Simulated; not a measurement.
## Run report: Ta4O, geometry relaxation (part 1 of 2)

The run: geometry relaxation of Ta4O (I-43m, 5 atoms in the cell). Method and program: DFT PBE, scalar-relativistic, plane waves, PAW, no spin polarisation.

The structure was made by swapping elements on the sites of another compound; it need not be a known phase. It belongs to a series of runs on one base structure; here: anti-SiF4 type (I-43m, No. 217). Figures and captions count atoms from 1; the log counts them from 0 in places.

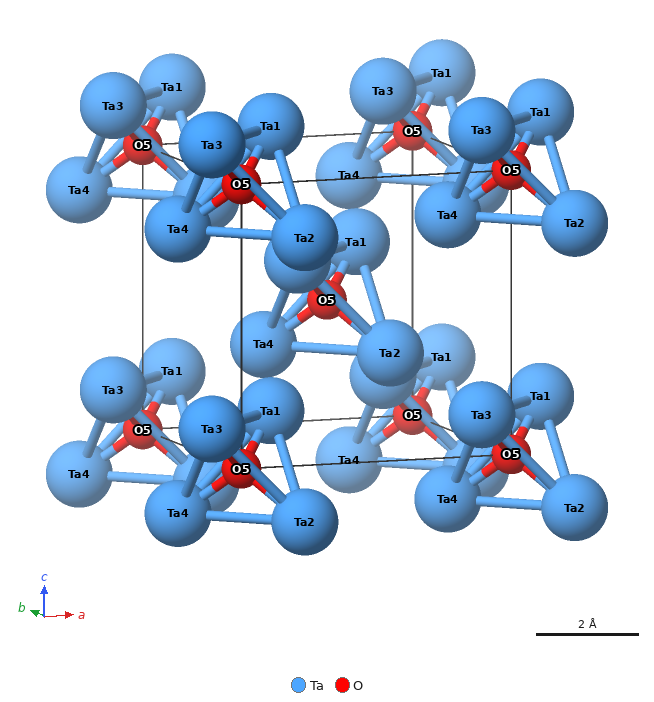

The structure as given in the input (ball-and-stick view of the cell 2 times as large as that of the calculation, set on its symmetry axes, seen slightly off an axis; atoms are numbered from 1 in the order of the input). Near neighbours in the crystal (not all of them lie inside the picture): Ta has 1 O at 1.69 Å and 3 Ta at 2.76 Å; O has 4 Ta at 1.69 Å.

Input
```yaml
crystal:
  lattice:
    - [-2.8371666193, 2.8371666193, 2.8371666193]
    - [2.8371666193, -2.8371666193, 2.8371666193]
    - [2.8371666193, 2.8371666193, -2.8371666193]
  atoms:
    - { symbol: Ta, position: [0.344, 0.344, 0.344] }
    - { symbol: Ta, position: [0.656, 0.0, 0.0] }
    - { symbol: Ta, position: [0.0, 0.0, 0.656] }
    - { symbol: Ta, position: [0.0, 0.656, 0.0] }
    - { symbol: O, position: [0.0, 0.0, 0.0] }
basis:
  ecutwfc: 420
kpoints:
  mp_grid: { grid: [4, 4, 4] }
hamiltonian:
  xc: pbe
scf:
  occupations: { method: gaussian, width: 0.1 }
  lower_state_search: "off"
output:
  forces: true
  stress: true
  eigenvalues: true
relax:
  adjacent_minimum: "off"
  f_tol: 0.04
  max_steps: 70
  cell: { stress_tol: 0.4 }
```

Command:
```bash
dft run input.yaml --threads 1 --pin off --max-ram 2560MiB --backend cpu --events-out ev --progress --plain --runs-dir out
```

The program's output
```
Engine: dft, x86_64-unknown-linux-gnu
Pseudopotentials: kind: paw
Pseudopotential: Ta, paw, valence charge 13, recommended cutoff 420 eV (normal), Ta.paw
Pseudopotential: O, paw, valence charge 6, recommended cutoff 420 eV (normal), O.paw
Functional definition: PBE
  parameter kappa = 0.804
  parameter beta = 0.06672455060314922
  exchange = pbe_x(kappa = kappa, mu = beta*pi^2/3)
  correlation = pbe_c(beta = beta)
Crystal: 5 atoms, lattice volume = 91.351 Å³
Basis set: ecut = 420 eV, 1745 PW (Γ), exchange–correlation on 72×72×72 points (8 copies of the dense FFT grid, shifted against one another)
Bands: 35, of which v1, the nominal top of the filled ones, is band 29 counted from 1 (28 counted from 0)
Symmetry: 24 space group operations
Space group: I-43m (ITA 217), of the structure as read, at distance tolerance 4.5e-5 Å
k-points: 8 of 64 (time reversal used)
Non-local potential: Ta, projectors of the file, l = 0: 3, l = 1: 2, l = 2: 2, l = 3: 1
Non-local potential: O, projectors of the file, l = 0: 2, l = 1: 2, l = 2: 1
PAW form: soft (Blöchl's): semilocal exchange-correlation on the pseudo side does not see the compensation charge
PAW one-centre angular grid: Ta, 590 points (default); XC on 64 Gauss nodes
PAW one-centre angular grid: O, 110 points (default); XC on 64 Gauss nodes
Initial density: superposition of atomic densities (neutral atoms: chi_scale 0, normalization atom), corrected by the library's trained network
Initial wavefunctions: pseudopotential atomic-orbital guess
Functional: x = pbe(κ = 0.804, μ = 0.2195149727645171), c = pbe(β = 0.06672455060314922)
SCF iter   1: F=—  HF=-40284.935730 eV  |F-HF|=—  |Δ(HF+E_count)|=         —  Δρ=2.01e-2  dr2=5.11e-1  ethr=1.77e-3  ⟨swp⟩=5.1  Hψ=1123  notcnv=0
preconditioner: auto → Kerker (q_TF=auto, 2.529 Å⁻¹)  [metal: Δε(μ)=0.088 eV  Ē_g=5.536 eV  σ=0.100 eV  W_gap=0.47  n_scr=18 (ndim 8)  ℏωp=19.0 eV  f_vac=0.000  D(μ)=5.57/eV (n_scr^D=54)]
SCF iter   2: F=—  HF=-40284.843217 eV  |F-HF|=—  |Δ(HF+E_count)|=   9.25e-2  Δρ=1.19e-2  dr2=2.19e-1  ethr=8.81e-4  ⟨swp⟩=1.0  Hψ=344  notcnv=0  defer=3
SCF iter   3: F=—  HF=-40284.784106 eV  |F-HF|=—  |Δ(HF+E_count)|=   5.91e-2  Δρ=3.82e-3  dr2=1.04e-2  ethr=3.77e-4  ⟨swp⟩=2.2  Hψ=392  notcnv=0  defer=3
SCF iter   4: F=—  HF=-40284.781431 eV  |F-HF|=—  |Δ(HF+E_count)|=   2.68e-3  Δρ=1.13e-3  dr2=9.62e-4  ethr=1.80e-5  ⟨swp⟩=2.0  Hψ=367  notcnv=0  defer=3
SCF iter   5: F=—  HF=-40284.781387 eV  |F-HF|=—  |Δ(HF+E_count)|=   4.31e-5  Δρ=2.53e-4  dr2=6.09e-5  ethr=1.66e-6  ⟨swp⟩=2.1  Hψ=340  notcnv=0  defer=3
SCF iter   6: F=—  HF=-40284.781379 eV  |F-HF|=—  |Δ(HF+E_count)|=   8.50e-6  Δρ=4.79e-5  dr2=2.51e-6  ethr=1.05e-7  ⟨swp⟩=2.1  Hψ=365  notcnv=0  defer=4
SCF iter   7: F=—  HF=-40284.781379 eV  |F-HF|=—  |Δ(HF+E_count)|=   1.26e-8  Δρ=1.07e-5  dr2=1.14e-7  ethr=4.33e-9  ⟨swp⟩=2.0  Hψ=343  notcnv=0  defer=4
SCF iter   8: F=-40284.781379 eV  HF=-40284.781379 eV  |F-HF|=7.35e-10  |Δ(HF+E_count)|=   1.73e-8  Δρ=1.95e-6  dr2=3.79e-9  ethr=1.72e-10  ⟨swp⟩=9.5  Hψ=1082  notcnv=0
SCF 1 converged in 8 iterations: F = -40284.781379 eV  dr2 = 3.79e-9
  greatest PAW one-centre occupation: 0.999 electrons in one spin orbital (limit 2), on the Ta atom at site 3 (counted from 0), in its partial waves of l = 0
relax step   1: F+E_penalty+E_count = -40284.78137902 eV  Δ(F+E_penalty+E_count) = +0.000e0 eV  max|allowed force component| = 7.838e0 eV/Å  Δτ_max = 0.0000 Å  P = +52.998 GPa  Ω = 91.351 Å³  (8 SCF iters, dr2 threshold 1.00e-7 eV, accepted)
Crystal: 5 atoms, lattice volume = 92.682 Å³
Basis set: ecut = 420 eV, 1865 PW (Γ), exchange–correlation on 72×72×72 points (8 copies of the dense FFT grid, shifted against one another)
Initial density: handed on by an earlier stage of this run
Initial wavefunctions: those handed on with the density
SCF iter   1: F=—  HF=-40291.112618 eV  |F-HF|=—  |Δ(HF+E_count)|=         —  Δρ=5.84e-2  dr2=3.49e0  ethr=3.10e-3  ⟨swp⟩=8.8  Hψ=1197  notcnv=0
preconditioner: auto → Resta (q_TF=auto, 2.523 Å⁻¹)  ε∞=19.1  [insulator: Δε(μ)=0.187 eV  Ē_g=4.435 eV  σ=0.100 eV  W_gap=0.76  n_scr=18 (ndim 8)  ℏωp=18.9 eV  f_vac=0.000  D(μ)=4.66/eV (n_scr^D=42)  ε∞_Penn≈19.1]
SCF iter   2: F=—  HF=-40290.510812 eV  |F-HF|=—  |Δ(HF+E_count)|=   6.02e-1  Δρ=1.90e-2  dr2=5.26e-1  ethr=3.10e-3  ⟨swp⟩=2.5  Hψ=483  notcnv=0  defer=3
preconditioner: auto → Kerker (q_TF=auto, 2.523 Å⁻¹)  [metal: Δε(μ)=0.087 eV  Ē_g=4.641 eV  σ=0.100 eV  W_gap=0.40  n_scr=18 (ndim 8)  ℏωp=18.9 eV  f_vac=0.000  D(μ)=3.76/eV (n_scr^D=42)]
SCF iter   3: F=—  HF=-40290.413734 eV  |F-HF|=—  |Δ(HF+E_count)|=   9.71e-2  Δρ=6.66e-3  dr2=7.55e-2  ethr=9.07e-4  ⟨swp⟩=2.2  Hψ=417  notcnv=0  defer=4
SCF iter   4: F=—  HF=-40290.393112 eV  |F-HF|=—  |Δ(HF+E_count)|=   2.06e-2  Δρ=1.04e-3  dr2=9.24e-4  ethr=1.30e-4  ⟨swp⟩=2.0  Hψ=356  notcnv=0  defer=4
SCF iter   5: F=—  HF=-40290.393048 eV  |F-HF|=—  |Δ(HF+E_count)|=   6.41e-5  Δρ=1.84e-4  dr2=2.71e-5  ethr=1.59e-6  ⟨swp⟩=2.1  Hψ=402  notcnv=0  defer=4
SCF iter   6: F=—  HF=-40290.393060 eV  |F-HF|=—  |Δ(HF+E_count)|=   1.19e-5  Δρ=4.40e-5  dr2=2.19e-6  ethr=4.68e-8  ⟨swp⟩=2.5  Hψ=421  notcnv=0  defer=4
SCF iter   7: F=-40290.393060 eV  HF=-40290.393060 eV  |F-HF|=5.90e-9  |Δ(HF+E_count)|=   1.04e-7  Δρ=9.32e-6  dr2=6.84e-8  ethr=8.62e-10  ⟨swp⟩=10.0  Hψ=1182  notcnv=0
SCF 2 converged in 7 iterations: F = -40290.393060 eV  dr2 = 6.84e-8
relax step   2: F+E_penalty+E_count = -40290.39306001 eV  Δ(F+E_penalty+E_count) = -5.612e0 eV  max|allowed force component| = 1.887e0 eV/Å  Δτ_max = 0.1839 Å  P = +10.378 GPa  Ω = 92.682 Å³  energy of the carried Pulay correction = -1.314e-3 eV  (7 SCF iters, dr2 threshold 5.00e-7 eV, accepted)
Crystal: 5 atoms, lattice volume = 84.097 Å³
Basis set: ecut = 420 eV, 1601 PW (Γ), exchange–correlation on 72×72×72 points (8 copies of the dense FFT grid, shifted against one another)
iter 1 solved again at ethr=1.70e-3 eV; its pass at ethr=3.10e-3 eV (dr2=9.86e-1 eV) is discarded
SCF iter   1: F=—  HF=-40291.320760 eV  |F-HF|=—  |Δ(HF+E_count)|=         —  Δρ=3.30e-2  dr2=9.89e-1  ethr=1.70e-3  ⟨swp⟩=1.0  Hψ=1588  notcnv=0
preconditioner: auto → Kerker (q_TF=auto, 2.564 Å⁻¹)  [metal: Δε(μ)=0.069 eV  Ē_g=4.840 eV  σ=0.100 eV  W_gap=0.37  n_scr=18 (ndim 8)  ℏωp=19.8 eV  f_vac=0.000  D(μ)=2.80/eV (n_scr^D=18)]
SCF iter   2: F=—  HF=-40291.153085 eV  |F-HF|=—  |Δ(HF+E_count)|=   1.68e-1  Δρ=1.50e-2  dr2=1.45e-1  ethr=1.70e-3  ⟨swp⟩=2.4  Hψ=435  notcnv=0
SCF iter   3: F=—  HF=-40291.127054 eV  |F-HF|=—  |Δ(HF+E_count)|=   2.60e-2  Δρ=6.85e-3  dr2=4.64e-2  ethr=2.49e-4  ⟨swp⟩=1.2  Hψ=338  notcnv=0
SCF iter   4: F=—  HF=-40291.116565 eV  |F-HF|=—  |Δ(HF+E_count)|=   1.05e-2  Δρ=1.15e-3  dr2=6.77e-4  ethr=8.00e-5  ⟨swp⟩=2.0  Hψ=372  notcnv=0
SCF iter   5: F=—  HF=-40291.116533 eV  |F-HF|=—  |Δ(HF+E_count)|=   3.20e-5  Δρ=1.23e-4  dr2=9.57e-6  ethr=1.17e-6  ⟨swp⟩=2.1  Hψ=389  notcnv=0
SCF iter   6: F=—  HF=-40291.116528 eV  |F-HF|=—  |Δ(HF+E_count)|=   5.15e-6  Δρ=2.96e-5  dr2=7.19e-7  ethr=1.65e-8  ⟨swp⟩=2.1  Hψ=440  notcnv=0
SCF iter   7: F=-40291.116528 eV  HF=-40291.116528 eV  |F-HF|=7.20e-9  |Δ(HF+E_count)|=   1.63e-8  Δρ=5.64e-6  dr2=2.85e-8  ethr=8.62e-10  ⟨swp⟩=8.4  Hψ=1138  notcnv=0
SCF 3 converged in 7 iterations: F = -40291.116528 eV  dr2 = 2.85e-8
  greatest PAW one-centre occupation: 1.000 electrons in one spin orbital (limit 2), on the Ta atom at site 1 (counted from 0), in its partial waves of l = 0
relax step   3: F+E_penalty+E_count = -40291.11652790 eV  Δ(F+E_penalty+E_count) = -7.235e-1 eV  max|allowed force component| = 1.602e0 eV/Å  Δτ_max = 0.1174 Å  P = +17.208 GPa  Ω = 84.097 Å³  energy of the carried Pulay correction = +7.514e-3 eV  (7 SCF iters, dr2 threshold 5.00e-7 eV, accepted)
Crystal: 5 atoms, lattice volume = 82.990 Å³
iter 1 solved again at ethr=1.65e-3 eV; its pass at ethr=3.10e-3 eV (dr2=9.56e-1 eV) is discarded
SCF iter   1: F=—  HF=-40292.005807 eV  |F-HF|=—  |Δ(HF+E_count)|=         —  Δρ=3.39e-2  dr2=9.62e-1  ethr=1.65e-3  ⟨swp⟩=1.0  Hψ=1555  notcnv=0
preconditioner: auto → Kerker (q_TF=auto, 2.570 Å⁻¹)  [metal: Δε(μ)=0.020 eV  Ē_g=6.191 eV  σ=0.100 eV  W_gap=0.11  n_scr=18 (ndim 8)  ℏωp=20.8 eV  f_vac=0.000  D(μ)=5.15/eV (n_scr^D=54)]
SCF iter   2: F=—  HF=-40291.836764 eV  |F-HF|=—  |Δ(HF+E_count)|=   1.69e-1  Δρ=1.30e-2  dr2=9.87e-2  ethr=1.65e-3  ⟨swp⟩=2.2  Hψ=430  notcnv=0
SCF iter   3: F=—  HF=-40291.819889 eV  |F-HF|=—  |Δ(HF+E_count)|=   1.69e-2  Δρ=6.67e-3  dr2=3.95e-2  ethr=1.70e-4  ⟨swp⟩=1.5  Hψ=344  notcnv=0
SCF iter   4: F=—  HF=-40291.810066 eV  |F-HF|=—  |Δ(HF+E_count)|=   9.82e-3  Δρ=1.04e-3  dr2=8.54e-4  ethr=6.81e-5  ⟨swp⟩=2.1  Hψ=346  notcnv=0
SCF iter   5: F=—  HF=-40291.809970 eV  |F-HF|=—  |Δ(HF+E_count)|=   9.62e-5  Δρ=2.24e-4  dr2=3.17e-5  ethr=1.47e-6  ⟨swp⟩=2.0  Hψ=371  notcnv=0
SCF iter   6: F=—  HF=-40291.809941 eV  |F-HF|=—  |Δ(HF+E_count)|=   2.95e-5  Δρ=3.86e-5  dr2=1.27e-6  ethr=5.47e-8  ⟨swp⟩=2.0  Hψ=368  notcnv=0  defer=1
SCF iter   7: F=-40291.809941 eV  HF=-40291.809941 eV  |F-HF|=3.12e-9  |Δ(HF+E_count)|=   2.15e-8  Δρ=7.63e-6  dr2=4.40e-8  ethr=8.62e-10  ⟨swp⟩=7.8  Hψ=1140  notcnv=0
SCF 4 converged in 7 iterations: F = -40291.809941 eV  dr2 = 4.40e-8
  greatest PAW one-centre occupation: 1.000 electrons in one spin orbital (limit 2), on the Ta atom at site 3 (counted from 0), in its partial waves of l = 0
relax step   4: F+E_penalty+E_count = -40291.80994058 eV  Δ(F+E_penalty+E_count) = -6.934e-1 eV  max|allowed force component| = 2.169e-1 eV/Å  Δτ_max = 0.1419 Å  P = +9.698 GPa  Ω = 82.990 Å³  energy of the carried Pulay correction = +8.716e-3 eV  (7 SCF iters, dr2 threshold 5.00e-7 eV, accepted)
Crystal: 5 atoms, lattice volume = 89.331 Å³
iter 1 solved again at ethr=1.98e-4 eV; its pass at ethr=3.10e-3 eV (dr2=1.15e-1 eV) is discarded
SCF iter   1: F=—  HF=-40291.936118 eV  |F-HF|=—  |Δ(HF+E_count)|=         —  Δρ=8.36e-3  dr2=1.13e-1  ethr=1.98e-4  ⟨swp⟩=1.0  Hψ=1485  notcnv=0
preconditioner: auto → Kerker (q_TF=auto, 2.539 Å⁻¹)  [metal: Δε(μ)=0.060 eV  Ē_g=4.752 eV  σ=0.100 eV  W_gap=0.32  n_scr=18 (ndim 8)  ℏωp=19.2 eV  f_vac=0.000  D(μ)=6.21/eV (n_scr^D=78)]
SCF iter   2: F=—  HF=-40291.917033 eV  |F-HF|=—  |Δ(HF+E_count)|=   1.91e-2  Δρ=4.32e-3  dr2=1.97e-2  ethr=1.95e-4  ⟨swp⟩=2.0  Hψ=394  notcnv=0
SCF iter   3: F=—  HF=-40291.912580 eV  |F-HF|=—  |Δ(HF+E_count)|=   4.45e-3  Δρ=1.90e-3  dr2=7.45e-3  ethr=3.39e-5  ⟨swp⟩=2.0  Hψ=368  notcnv=0
SCF iter   4: F=—  HF=-40291.910547 eV  |F-HF|=—  |Δ(HF+E_count)|=   2.03e-3  Δρ=4.84e-4  dr2=1.36e-4  ethr=1.28e-5  ⟨swp⟩=2.0  Hψ=370  notcnv=0
SCF iter   5: F=—  HF=-40291.910547 eV  |F-HF|=—  |Δ(HF+E_count)|=   4.84e-7  Δρ=5.47e-5  dr2=3.10e-6  ethr=2.34e-7  ⟨swp⟩=2.9  Hψ=482  notcnv=0
SCF iter   6: F=-40291.910547 eV  HF=-40291.910547 eV  |F-HF|=4.56e-8  |Δ(HF+E_count)|=   1.20e-7  Δρ=1.45e-5  dr2=2.37e-7  ethr=8.62e-10  ⟨swp⟩=8.2  Hψ=1254  notcnv=0
SCF 5 converged in 6 iterations: F = -40291.910547 eV  dr2 = 2.37e-7
  greatest PAW one-centre occupation: 0.999 electrons in one spin orbital (limit 2), on the Ta atom at site 2 (counted from 0), in its partial waves of l = 0
relax step   5: F+E_penalty+E_count = -40291.91054713 eV  Δ(F+E_penalty+E_count) = -1.006e-1 eV  max|allowed force component| = 6.237e-2 eV/Å  Δτ_max = 0.0167 Å  P = -2.712 GPa  Ω = 89.331 Å³  energy of the carried Pulay correction = +2.032e-3 eV  (6 SCF iters, dr2 threshold 5.00e-7 eV, accepted)
Crystal: 5 atoms, lattice volume = 87.255 Å³
Basis set: ecut = 420 eV, 1721 PW (Γ), exchange–correlation on 72×72×72 points (8 copies of the dense FFT grid, shifted against one another)
iter 1 solved again at ethr=6.10e-5 eV; its pass at ethr=3.10e-3 eV (dr2=3.54e-2 eV) is discarded
SCF iter   1: F=—  HF=-40291.943978 eV  |F-HF|=—  |Δ(HF+E_count)|=         —  Δρ=5.70e-3  dr2=3.49e-2  ethr=6.10e-5  ⟨swp⟩=1.2  Hψ=1375  notcnv=0
preconditioner: auto → Kerker (q_TF=auto, 2.549 Å⁻¹)  [metal: Δε(μ)=0.021 eV  Ē_g=4.759 eV  σ=0.100 eV  W_gap=0.12  n_scr=18 (ndim 8)  ℏωp=19.5 eV  f_vac=0.000  D(μ)=5.65/eV (n_scr^D=54)]
SCF iter   2: F=—  HF=-40291.938157 eV  |F-HF|=—  |Δ(HF+E_count)|=   5.82e-3  Δρ=2.59e-3  dr2=4.70e-3  ethr=6.02e-5  ⟨swp⟩=2.0  Hψ=368  notcnv=0
SCF iter   3: F=—  HF=-40291.937303 eV  |F-HF|=—  |Δ(HF+E_count)|=   8.55e-4  Δρ=1.22e-3  dr2=1.87e-3  ethr=8.10e-6  ⟨swp⟩=2.0  Hψ=304  notcnv=0
SCF iter   4: F=—  HF=-40291.936837 eV  |F-HF|=—  |Δ(HF+E_count)|=   4.66e-4  Δρ=2.51e-4  dr2=3.77e-5  ethr=3.23e-6  ⟨swp⟩=2.0  Hψ=378  notcnv=0
SCF iter   5: F=—  HF=-40291.936831 eV  |F-HF|=—  |Δ(HF+E_count)|=   6.11e-6  Δρ=3.00e-5  dr2=7.72e-7  ethr=6.50e-8  ⟨swp⟩=2.1  Hψ=393  notcnv=0
SCF iter   6: F=-40291.936831 eV  HF=-40291.936831 eV  |F-HF|=1.15e-8  |Δ(HF+E_count)|=   3.81e-8  Δρ=8.59e-6  dr2=6.92e-8  ethr=8.62e-10  ⟨swp⟩=5.8  Hψ=1120  notcnv=0
SCF 6 converged in 6 iterations: F = -40291.936831 eV  dr2 = 6.92e-8
  greatest PAW one-centre occupation: 0.999 electrons in one spin orbital (limit 2), on the Ta atom at site 0 (counted from 0), in its partial waves of l = 0
relax step   6: F+E_penalty+E_count = -40291.93683119 eV  Δ(F+E_penalty+E_count) = -2.628e-2 eV  max|allowed force component| = 4.967e-2 eV/Å  Δτ_max = 0.0211 Å  P = +0.286 GPa  Ω = 87.255 Å³  energy of the carried Pulay correction = +4.168e-3 eV  (6 SCF iters, dr2 threshold 5.00e-7 eV, accepted)
Crystal: 5 atoms, lattice volume = 87.192 Å³
iter 1 solved again at ethr=8.36e-6 eV; its pass at ethr=3.10e-3 eV (dr2=4.85e-3 eV) is discarded
```

Cost: the PBE cell relaxation behind this (5 atoms in its input) took 29 s of wall time on one thread of Intel Xeon Platinum 8259CL (Skylake/Cascade Lake), with a peak memory of 0.36 GiB. The host was shared, and the program was a development build.
